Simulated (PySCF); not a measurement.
**CHF2I···C6H6 (SMILES FC(F)I.c1ccccc1): density, localisation and related maps**

```xyz
17

I     1.8572    0.7875    0.0553
C     0.2830    0.1986    1.4083
F     0.4494   -1.0717    1.7745
F    -0.8979    0.2932    0.8007
H     0.3037    0.8516    2.2889
C    -0.1116    3.7639    1.4146
C    -1.3718    3.3664    1.8297
C    -1.5517    2.8481    3.1019
C    -0.4697    2.7263    3.9595
C     0.7922    3.1231    3.5437
C     0.9708    3.6436    2.2717
H     0.0280    4.1707    0.4241
H    -2.2147    3.4602    1.1619
H    -2.5349    2.5392    3.4253
H    -0.6108    2.3250    4.9530
H     1.6352    3.0299    4.2129
H     1.9523    3.9571    1.9487
```

Geometry: GFN2-xTB; core potentials replace the inner electrons of I.

Level of theory: PySCF, PBE0-D3(BJ)/def2-SVP, SCF density, gas phase, scalar-relativistic core potentials on the heavy atoms.

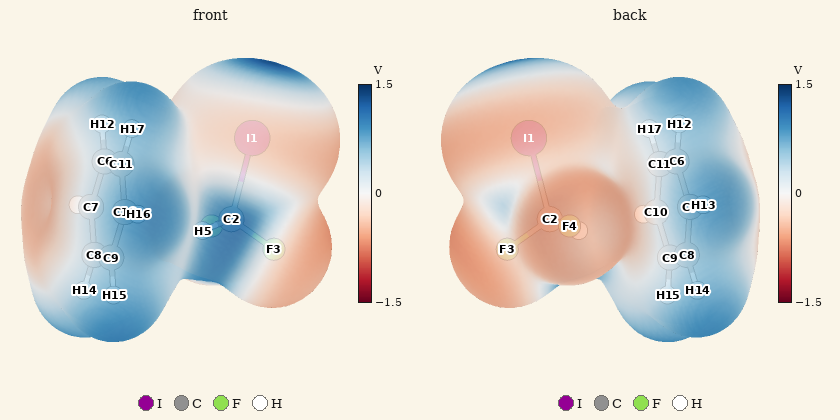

Figure 1. The electrostatic potential painted on the density surface at 0.002 e/bohr³, seen from the front and from behind; the colour scale runs from red (negative) to blue (positive).

Q: Describe the electrostatic potential map.

A: The most negative region (about −0.6 V, or −14 kcal/mol for a unit charge) lies over F3 and F4, the most positive (about +1.2 V, or +28 kcal/mol for a unit charge) over I1. I1 shows a σ-hole: about +1.2 V, or +28 kcal/mol for a unit charge at the tip opposite its bond, against about −0.4 V, or −9 kcal/mol for a unit charge on its flanks.

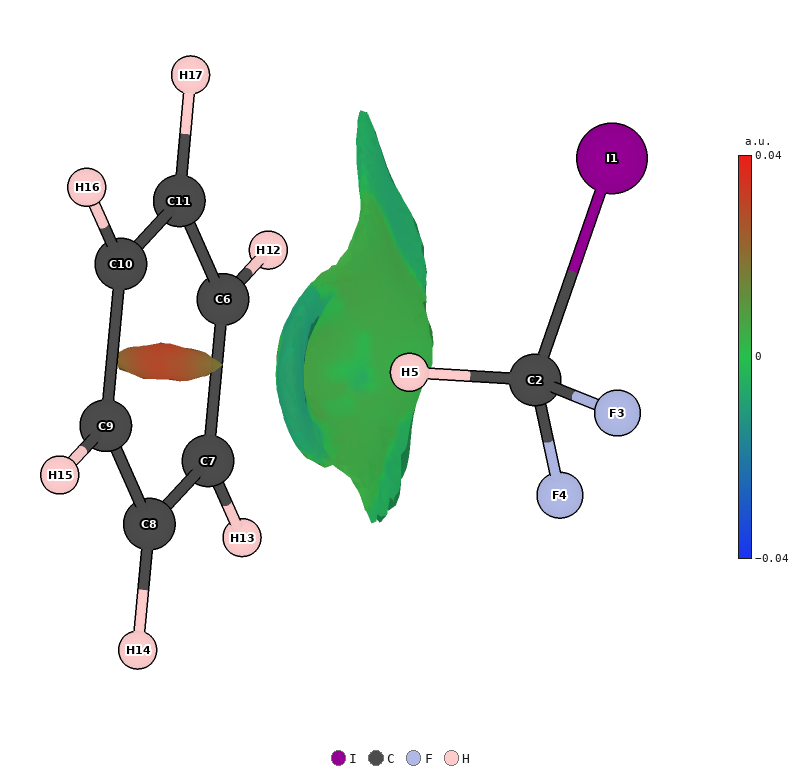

Figure 2. Non-covalent interaction (NCI) plot: the surface where the reduced density gradient is 0.5, for densities under 0.05 a.u., coloured by sign(λ₂)ρ; seen at a tilt.

Q: Which non-covalent interactions does the plot reveal?

A:
- Between H5 on one side and C9 on the other: a weak contact (green)
- Inside the ring or cage of C6, C7, C8, C9, C10 and C11: steric crowding (red)

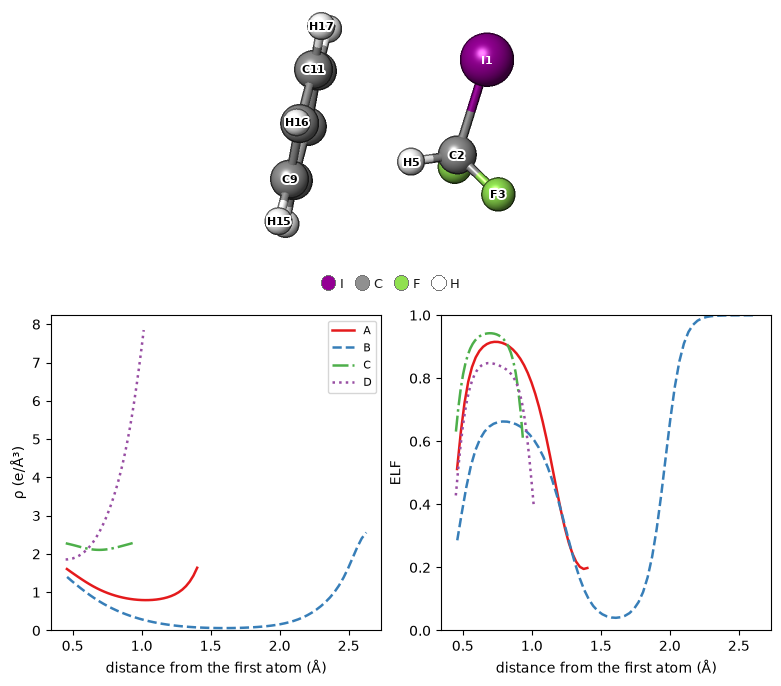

Figure 3. Electron density and electron localisation function along straight lines between neighbouring atoms. The curves leave out the atomic cores. The structure is drawn too.

Q: Which curve belongs to which contact (C–C, C–F, C–H and C–I)? The first atom named is at distance zero.

A: Curve A: C–I (2.16 Å): ρ is about 0.8 e/Å³ halfway; the ELF peaks at about 0.90 between the atoms; a shared electron pair. Curve B: C9···H5 (2.63 Å): the density falls to about 0.06 e/Å³ on the way; the ELF dips to about 0.05 between them (a weak contact between the two molecules). Curve C: C–C (1.39 Å): ρ is about 2.1 e/Å³ halfway; the ELF peaks at about 0.95 between the atoms: localised, covalent bonding. Curve D: C–F (1.33 Å): ρ at the midpoint is about 2.4 e/Å³; the ELF peaks at about 0.85 between the atoms: a shared but strongly polarised pair.

Time and hardware: the PySCF run behind this (17 atoms in its input) took 60 s of wall time on one thread of Arm Neoverse V2, with a peak memory of 0.64 GiB. The host was shared, so the time is rough.
